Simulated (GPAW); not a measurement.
**Magnetic state of Co2 Ru1 Co2 0001 from several starts**

Does Co2 Ru1 Co2 0001 prefer parallel or opposed moments, or none?

Program: GPAW 26.7.0. Level of theory: PBE; plane waves with GPAW's PAW setups, scalar-relativistic. Results are calculated unless marked as measured.

## (1) The structure

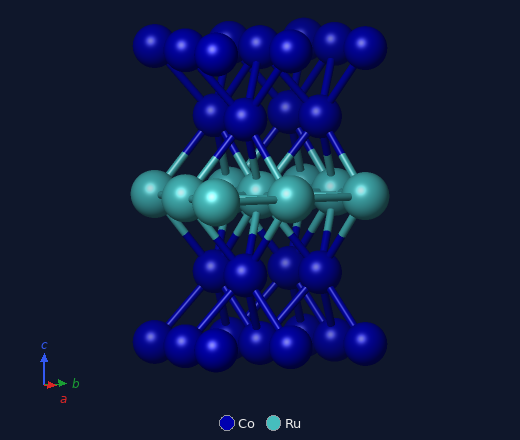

Start, viewed from the side, with the c axis up; cobalt blue, ruthenium teal. 2×2×1 cells are drawn. Bonds to atoms that aren't drawn are left out. Some periodic images of atoms are drawn too.

The cell holds 5 atoms: 4 Co and 1 Ru. Cell: a = 2.706 Å, b = 2.706 Å, c = 19.396 Å, α = 90.0°, β = 90.0°, γ = 120.0°. ideal sites on the substrate's mesh, layer spacings from atomic volumes, unrelaxed, 12 A of vacuum. Vacuum lies along c.

## (2) Start 1: ferro ++++

Parallel moments need no larger cell; this start tests for a ferromagnetic state only.

File order1.py:

```python
import json
import numpy as np
from ase import Atoms
from ase.parallel import paropen, parprint
from gpaw import GPAW

atoms = Atoms(['Co', 'Co', 'Ru', 'Co', 'Co'],
    cell=[[2.706, 0.0, 0.0],
         [-1.353, 2.343465, 0.0],
         [0.0, 0.0, 19.3958]],
    scaled_positions=[[0.0, 0.0, 0.309345],
         [0.333333, 0.666667, 0.399591],
         [0.0, 0.0, 0.5],
         [0.333333, 0.666667, 0.600409],
         [0.0, 0.0, 0.690655]],
    pbc=True,
    magmoms=[1.8, 1.8, 0.0, 1.8, 1.8])
atoms.calc = GPAW(mode={'name': 'pw', 'ecut': 450},
    xc='PBE',
    kpts={'size': (20, 20, 1), 'gamma': True},
    occupations={'name': 'fermi-dirac', 'width': 0.05},
    convergence={'density': 1e-05, 'energy': 1e-05},
    maxiter=250,
    mixer={'name': 'pulay', 'beta': 0.03, 'nmaxold': 8, 'weight': 100},
    symmetry={'tolerance': 1e-4},
    txt='order1.txt')
e = atoms.get_potential_energy(force_consistent=True)
res = {'free_energy': e, 'energy_sigma0': atoms.get_potential_energy(), 'fermi_energy': atoms.calc.get_fermi_level()}
res['moments'] = atoms.get_magnetic_moments().tolist()
res['total'] = atoms.get_magnetic_moment()
parprint('site moments (muB):', np.round(res['moments'], 3))
parprint(f"total moment: {res['total']:.3f} muB")
parprint(f'free energy: {e:.6f} eV')
atoms.calc.write('order1.gpw')
with paropen('results.json', 'w') as f:
    json.dump(res, f)
```

Launch:

```sh
> OMP_NUM_THREADS=1 mpirun -n 4 gpaw python order1.py > order1.log
```

Numbers of over 12 decimals in the logs are rounded to 6 here.

Log:

```text
site moments (muB): [ 1.862  1.459 -0.067  1.459  1.862]
total moment: 6.438 muB
free energy: -39.250479 eV

--- order1.txt ---
Input parameters:
  mode=PW(ecut=450),
  convergence={'density': 1e-05, 'energy': 1e-05},
  kpts=MonkhorstPack(size=(20, 20, 1), gamma=True),
  maxiter=250,
  mixer=Pulay(name='pulay', nmaxold=8, beta=0.03, weight=100, sigma=0.015, g_ss=None),
  occupations=Occupations(name='fermi-dirac', width=0.05),
  symmetry=Symmetry(tolerance=0.0001),
  xc=XC(name='PBE')

Diagonalizing LCAO Hamiltonian
Converting LCAO to pw mode

       Co

        Co

       Ru
        Co

       Co

Atoms  # Å, Bohr magnetons
|   | symbol |         x |        y |         z |    initial magnetic moments |
|---|--------|-----------|----------|-----------|-----------------------------|
| 0 |     Co |  0.000000 | 0.000000 |  5.999994 | ( 0.0000,  0.0000,  1.8000) |
| 1 |     Co | -0.000001 | 1.562311 |  7.750387 | ( 0.0000,  0.0000,  1.8000) |
| 2 |     Ru |  0.000000 | 0.000000 |  9.697900 | ( 0.0000,  0.0000,  0.0000) |
| 3 |     Co | -0.000001 | 1.562311 | 11.645413 | ( 0.0000,  0.0000,  1.8000) |
| 4 |     Co |  0.000000 | 0.000000 | 13.395806 | ( 0.0000,  0.0000,  1.8000) |

Unit cell  # Å
| periodic |         x |        y |         z |   lengths |     angles |
|----------|-----------|----------|-----------|-----------|------------|
|      yes |  2.706000 | 0.000000 |  0.000000 |  2.706000 |  90.000000 |
|      yes | -1.353000 | 2.343465 |  0.000000 |  2.706000 |  90.000000 |
|      yes |  0.000000 | 0.000000 | 19.395800 | 19.395800 | 119.999997 |

Number of symmetries: 12

BZ-sampling:
  Number of BZ points: 400
  Number of IBZ points: 44

  Monkhorst-Pack size: [20, 20, 1]
  Monkhorst-Pack shift: [0.025, 0.025, 0.0]

K-points  # in reciprocal-cell coordinates
|     |                                coordinates |     weight |
|-----|--------------------------------------------|------------|
|   0 | ( -0.00000000,  -0.00000000,   0.00000000) | 0.00250000 |
|   1 | (  0.05000000,  -0.00000000,   0.00000000) | 0.01500000 |
|   2 | (  0.10000000,  -0.05000000,   0.00000000) | 0.01500000 |
|   3 | (  0.10000000,  -0.00000000,   0.00000000) | 0.01500000 |
|   4 | (  0.15000000,  -0.05000000,   0.00000000) | 0.03000000 |
|   5 | (  0.15000000,  -0.00000000,   0.00000000) | 0.01500000 |
|   6 | (  0.20000000,  -0.10000000,   0.00000000) | 0.01500000 |
|   7 | (  0.20000000,  -0.05000000,   0.00000000) | 0.03000000 |
|   8 | (  0.20000000,  -0.00000000,   0.00000000) | 0.01500000 |
|   9 | (  0.25000000,  -0.10000000,   0.00000000) | 0.03000000 |
| ... |                                            |            |
|  43 | (  0.50000000,   0.50000000,   0.00000000) | 0.00750000 |

Plane wave coefficients: 2707
Cutoff: 450.000000 eV

Spin-components: 2 (collinear spins)
Bands:           40
Projectors:      30
Spin-degeneracy: 1
Datatype:        complex128

Parallelization:
  kpt:    4
  domain: 1
  band:   1

Density:
  Valence electrons: 52.0
  Components: 2
  Grid points: [14 14 96]
  Charge: 0.0  # |e|

Potential:
  Grid points: [14 14 96]

species:
  Co:
    name:    Cobalt
    Z:       27.0
    valence: 9
    core:    18
    charge:  0.0  # [|e|]
    compensation charges:
      type: gauss
      rc: 0.32  # [Å]
      lmax: 2
    cutoffs:
      filter: 1.87  # [Å]
      core: 2.55  # [Å]
    projectors
    | kind |    occ | energy [eV] | rcut [Å] |
    |------|--------|-------------|----------|
    |   4s |  2.000 |      -5.469 |    1.005 |
    |   4p |  0.000 |      -1.277 |    1.058 |
    |   3d |  7.000 |      -8.205 |    1.005 |
    |    s |        |      21.742 |    1.005 |
    |    p |        |      25.934 |    1.058 |
    |    d |        |      19.007 |    1.005 |

    Using partial waves for Co as LCAO basis

  Ru:
    name:    Ruthenium
    Z:       44.0
    valence: 16
    core:    28
    charge:  0.0  # [|e|]
    compensation charges:
      type: gauss
      rc: 0.39  # [Å]
      lmax: 2
    cutoffs:
      filter: 2.16  # [Å]
      core: 1.30  # [Å]
    projectors
    | kind |    occ | energy [eV] | rcut [Å] |
    |------|--------|-------------|----------|
    |   4s |  2.000 |     -76.316 |    1.281 |
    |   5s |  1.000 |      -4.236 |    1.281 |
    |   4p |  6.000 |     -46.423 |    1.286 |
    |   5p |  0.000 |      -0.913 |    1.286 |
    |   4d |  7.000 |      -5.203 |    1.254 |
    |    d |        |      22.008 |    1.254 |

    Using partial waves for Ru as LCAO basis

Reference energy: -274855.964606  # eV

eigensolver:
  PPCG
  Converge bands: occupied
  niter=2

density mixing:
  Pulay-Mixer
  Linear mixing parameters: 0.03
  Old densities: 8
  Fourier metric: weight=100, sigma=0.015

occupation numbers:
  Fermi-Dirac:
    width: 0.0500  # eV

poisson solver:
  ecut: 3600.000000  # eV

xc functional:
  name: PBE with 2 nearest neighbor stencil

convergence criteria:
- Maximum integral of absolute [dens]ity change: 1e-05 electrons / valence electron
- Maximum [total energy] change in last 3 cyles: 1e-05 eV / valence electron
- Maximum integral of absolute [eigenst]ate change: 4e-08 eV^2 / valence electron
maximum number of iterations: 250

SCF iterations
|iter     |      energy | eigst |  dens |  magmom |
|---------|-------------|-------|-------|---------|
|iter:   1|       0s |  -44.087968 | +0.28 |       |  +7.2111|
|iter:   2|       3s |  -41.319415 | -1.07 | -0.74 |  +7.1311|
|iter:   3|       6s |  -40.452442 | -1.86 | -0.86 |  +7.1105|
|iter:   4|       9s |  -39.904199 | -2.06 | -1.05 |  +7.0637|
|iter:   5|      12s |  -39.217257 | -1.22 | -1.12 |  +6.9138|
|iter:   6|      14s |  -39.190652 | -2.24 | -1.33 |  +6.8987|
|iter:   7|      17s |  -39.200376 | -3.25 | -1.35 |  +6.9066|
|iter:   8|      20s |  -39.176470 | -1.83 | -1.34 |  +6.7023|
|iter:   9|      23s |  -39.175010 | -2.27 | -1.60 |  +6.6981|
|iter:  10|      26s |  -39.198672 | -2.95 | -1.62 |  +6.6019|
[... 25 iterations left out ...]
|iter:  36|      90s |  -39.231923c| -8.73c| -4.36 |  +6.4373|
|iter:  37|      91s |  -39.231923c| -8.09c| -4.39 |  +6.4376|
|iter:  38|      93s |  -39.231923c| -8.42c| -4.54 |  +6.4376|
|iter:  39|      94s |  -39.231923c| -8.10c| -4.61 |  +6.4378|
|iter:  40|      96s |  -39.231923c| -8.41c| -4.86 |  +6.4379|
|iter:  41|      97s |  -39.231923c| -8.88c| -4.95 |  +6.4379|
|iter:  42|      99s |  -39.231923c| -9.28c| -4.95 |  +6.4379|
|iter:  43|     100s |  -39.231923c| -9.52c| -4.94 |  +6.4379|
|iter:  44|     101s |  -39.231923c| -8.55c| -4.94 |  +6.4379|
|iter:  45|     103s |  -39.231923c| -9.05c| -5.39c|  +6.4379|

Converged in 45 steps
Energy contributions relative to reference atoms: (reference = -274855.964606)

Energy contributions:
  Kinetic:          29.653579
  Coulomb:         -27.858405
  Zero:              0.782721
  External:          0.000000
  Xc:              -41.791262
  Entropy:          -0.037112
  Spinorbit:         0.000000
  ----------------------------
  Free energy:     -39.250479
  Extrapolated:    -39.231923

dipole moment: (-16.000179, -18.496434, -0.000040)  # |e|*Ang

Total magnetic moment: (0.000000, 0.000000, 6.437932)

Local magnetic moments
|        x |        y |         z |
|----------|----------|-----------|
| 0.000000 | 0.000000 |  1.861671 |  # Co   0
| 0.000000 | 0.000000 |  1.459054 |  # Co   1
| 0.000000 | 0.000000 | -0.067107 |  # Ru   2
| 0.000000 | 0.000000 |  1.459054 |  # Co   3
| 0.000000 | 0.000000 |  1.861671 |  # Co   4

Fermi level: 2.982
Eigenvalues  # (at kpt = [-0.000, -0.000, 0.000])
| band index |      eig [eV] | occ [0-1] |      eig [eV] | occ [0-1] |
|------------|---------------|-----------|---------------|-----------|
|          0 |       -69.939 |     1.000 |       -69.970 |     1.000 |
|        ... |               |           |               |           |
|         20 |         0.786 |     1.000 |         2.122 |     1.000 |
|         21 |         0.981 |     1.000 |         2.644 |     0.999 |
|         22 |         1.069 |     1.000 |         2.644 |     0.999 |
|         23 |         1.069 |     1.000 |         2.662 |     0.998 |
|         24 |         1.264 |     1.000 |         2.723 |     0.994 |
|         25 |         1.451 |     1.000 |         3.163 |     0.026 |
|         26 |         1.451 |     1.000 |         3.163 |     0.026 |
|         27 |         1.988 |     1.000 |         3.530 |     0.000 |
|         28 |         1.988 |     1.000 |         3.682 |     0.000 |
|         29 |         2.334 |     1.000 |         3.682 |     0.000 |
|         30 |         2.334 |     1.000 |         3.851 |     0.000 |
|         31 |         3.318 |     0.001 |         3.851 |     0.000 |
|         32 |         3.581 |     0.000 |         4.040 |     0.000 |
|         33 |         3.581 |     0.000 |         4.040 |     0.000 |
|         34 |         4.451 |     0.000 |         4.565 |     0.000 |
|         35 |         7.147 |     0.000 |         7.155 |     0.000 |
|        ... |               |           |               |           |
|         39 |        13.631 |     0.000 |        13.950 |     0.000 |

No gap
No difference between direct/indirect transitions
```

Wall time 1.8 min (4 MPI ranks of Arm Neoverse V2, shared host); peak memory 0.93 GiB.

Spin moment in the augmentation sphere by atom:

```
atom  spin moment in the augmentation sphere (μB)
 Co1                                         1.86
 Co2                                         1.46
 Ru3                                        -0.07
 Co4                                         1.46
 Co5                                         1.86
```

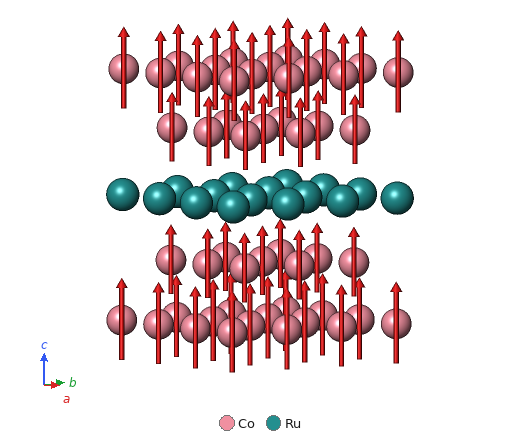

Spin moment in the augmentation sphere as arrows, the longest 1.86 μB. Up and down stand for the sign. Arrows give size and sign along the axis of quantisation, drawn up and down the page. 3×3×1 cells are drawn. Some periodic images of atoms are drawn too.

This step gave:

```
magnetization : 6.438 μB
final state   : ferromagnetic
```

After 45 cycles the largest moment stands at 1.86 μB.

(Part 1 of 2 ends here.)

[Logs and program files are shortened in this print: banners, set-up blocks, solver, clock and traceback lines can be left out without a mark of their own.]

[Logs are printed without paths, hosts, clocks, repeated set-up lines and the standing remarks that a program may print on its own settings, such as how far it seeks lower states.]

[Hosts, paths, dates, database ids (printed as entryN), source tags and the programs' standing remarks are cut or masked in the printed files.]

[Where a cell is said to come from a database of computed structures, the database is the Materials Project.]
